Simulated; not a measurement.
SiH$_{2}$F$_{2}$ and related structures: several calculations on one system

**1. Relaxation**

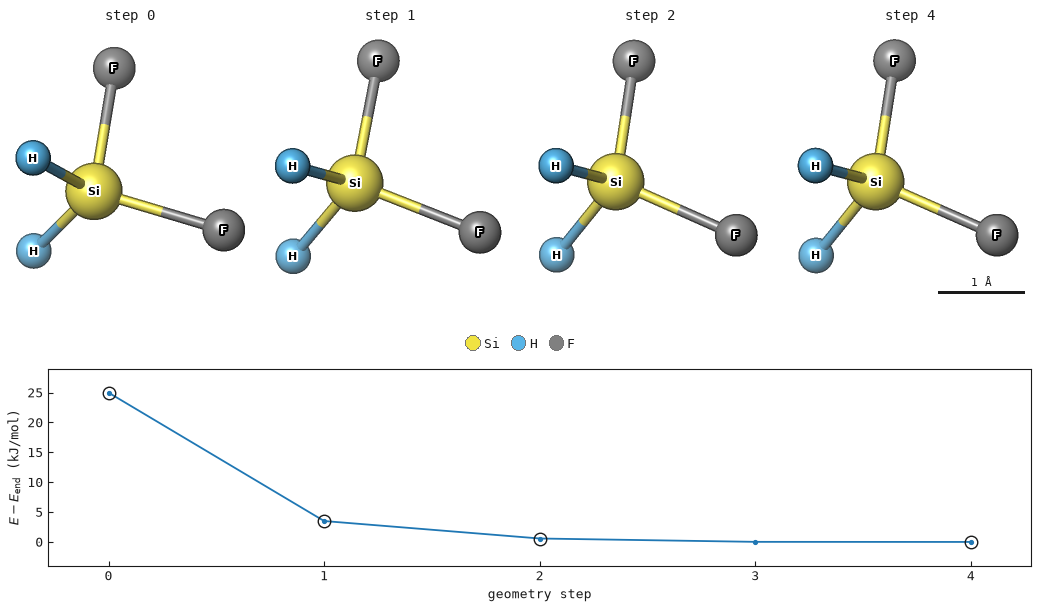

Frames of a relaxation of SiH$_{2}$F$_{2}$, marked on the history of the run. The picture is a ball-and-stick view, seen from a free direction.

All numbers below come from RKS PBE0-D4/def2-TZVP. (force threshold 0.005 eV/Å; at most 200 steps)

Describe the path.

Over 4 geometry steps the energy falls by 25.0 kJ/mol. Largest force component: 2.3 eV/Å at the start, 0.0022 eV/Å at the end. The largest move after the best rigid fit is that of the Si atom, 0.13 Å. Largest moves by element: Si 0.13 Å, F 0.10 Å, H 0.09 Å. Some distances before and after: F–Si 1.615 → 1.586 Å. Among the angles between lasting bonds that change: F–Si–F 99.8° → 108.0°, H–Si–F 100.6° → 108.5°, H–Si–F 114.9° → 108.5°. The run took 1.9 s on 4 threads of AMD EPYC 9R45 96-Core, with other jobs on the host. From step 0 to 1: Si and F atoms move most (0.11 Å), energy −21.5 kJ/mol. From step 1 to 2: an F atom moves most (0.06 Å), energy −2.92 kJ/mol. From step 2 to 4: energy −0.58 kJ/mol.

```json
{"step": "0", "E − E(0), kJ/mol": "0.00", "largest force component, eV/Å": "2.2895"}
{"step": "1", "E − E(0), kJ/mol": "-21.49", "largest force component, eV/Å": "0.8424"}
{"step": "2", "E − E(0), kJ/mol": "-24.42", "largest force component, eV/Å": "0.2729"}
{"step": "3", "E − E(0), kJ/mol": "-24.98", "largest force component, eV/Å": "0.0655"}
{"step": "4", "E − E(0), kJ/mol": "-24.99", "largest force component, eV/Å": "0.0022"}
```

**2. Relaxation**

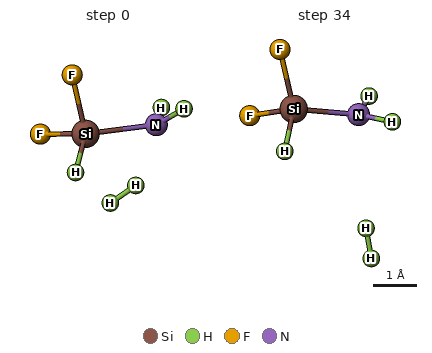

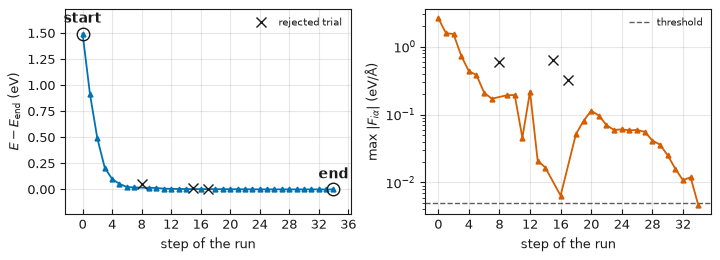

First and last geometry of a relaxation of SiNH$_{5}$F$_{2}$ (started from a transition state, displaced along its imaginary mode), with the history of the run. A ball-and-stick model, seen at a tilt.

The calculation used RKS PBE0-D4/def2-TZVP.

Input file:
```yaml
crystal:
  periodic: [false, false, false]
  atoms:
    - {symbol: Si, position_ang: [0.070706, 0.473459, 0.568088]}
    - {symbol: H, position_ang: [-1.612181, -0.127730, -0.178139]}
    - {symbol: F, position_ang: [-0.425697, 1.906003, 0.036600]}
    - {symbol: F, position_ang: [1.527423, 0.840734, 1.088157]}
    - {symbol: H, position_ang: [-0.549226, -0.044879, 1.811496]}
    - {symbol: H, position_ang: [-1.106132, -0.552585, -0.503154]}
    - {symbol: N, position_ang: [0.427162, -0.713913, -0.703806]}
    - {symbol: H, position_ang: [0.599559, -0.323429, -1.617071]}
    - {symbol: H, position_ang: [1.068385, -1.457561, -0.502171]}
basis:
  gaussian: {orbitals: def2-TZVP}
hamiltonian: {xc: pbe0, dispersion: d4}
relax: {f_tol: 0.005, max_steps: 200}
```

Run as
```bash
dft run in.yaml --threads 4 --pin off --events-out ev --progress --plain --max-ram 9574MiB
```

> What do the curves and the structures tell?

It converged. After 31 accepted moves (34 points after the start) the energy has fallen by 1.495 eV. The largest force component goes from 2.6 to 0.0047 eV/Å. The line search rejected the trial steps at points 8, 15, 17 of the run, counted from 0. The largest move after the best rigid fit is that of H2, 1.80 Å. By element the largest moves are H 1.80 Å, F 0.67 Å, Si 0.66 Å, N 0.42 Å. Some distances before and after: Si1–H2 1.937 → 4.344 Å, Si1–H6 1.893 → 3.647 Å, H6–N7 1.555 → 2.840 Å, Si1–N7 1.776 → 1.686 Å. Among the angles between lasting bonds that change: F4–Si1–N7 101.8° → 114.7°, F3–Si1–N7 114.9° → 107.8°, Si1–N7–H8 115.1° → 122.1°. The run took 25 s on 4 threads of AMD EPYC 9R45 96-Core, with other jobs on the host.

**3. Reaction**

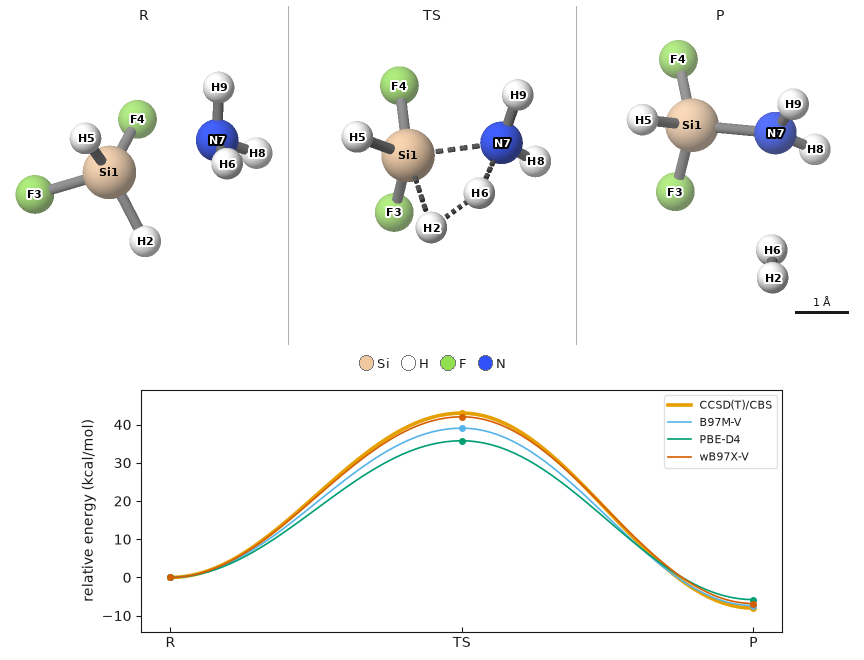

A reaction step of SiNH5F2, with its energy diagram. Style: ball-and-stick. Shown at a tilt. Dashed sticks mark bonds that form or break.

Stationary points at PBE0-D4/def2-TZVP, single-point energies with CCSD(T)/CBS, B97M-V, PBE-D4, wB97X-V (def2-TZVPP where no basis is named). The energies are electronic, without zero-point or thermal terms, and both ends are the minima reached downhill from the saddle, with any fragments still in contact. CCSD(T)/CBS stands for a frozen-core estimate: MP2 correlation extrapolated from def2-TZVPP and def2-QZVPP, CCSD(T) minus MP2 from the smaller set.

### What happens, and what does it cost?

Counted by bonded pieces, R holds NH₃ + SiH₂F₂ and P holds H₂ + SiH₃NF₂. From R over the saddle to P, bonds form: Si1–N7 (2.33 → 1.84 → 1.69 Å), H2–H6 (2.79 → 1.12 → 0.75 Å). Bonds break: Si1–H2 (1.48 → 1.78 → 4.34 Å), H6–N7 (1.01 → 1.23 → 2.84 Å). The saddle has one imaginary mode, 1430i cm⁻¹. With CCSD(T)/CBS the barrier is 43.0 kcal/mol from R and 51.0 kcal/mol from P, and P lies 8.0 kcal/mol below R.

| level | barrier from R (kcal/mol) | barrier from P (kcal/mol) | P less R (kcal/mol) |
| --- | --- | --- | --- |
| CCSD(T)/CBS | 43.0 | 51.0 | −8.0 |
| B97M-V | 39.1 | 46.4 | −7.4 |
| PBE-D4 | 35.8 | 41.6 | −5.8 |
| wB97X-V | 42.0 | 48.9 | −6.8 |

Against CCSD(T)/CBS, wB97X-V comes closest on the barrier from R (−1.0 kcal/mol) and PBE-D4 misses most (−7.2 kcal/mol).
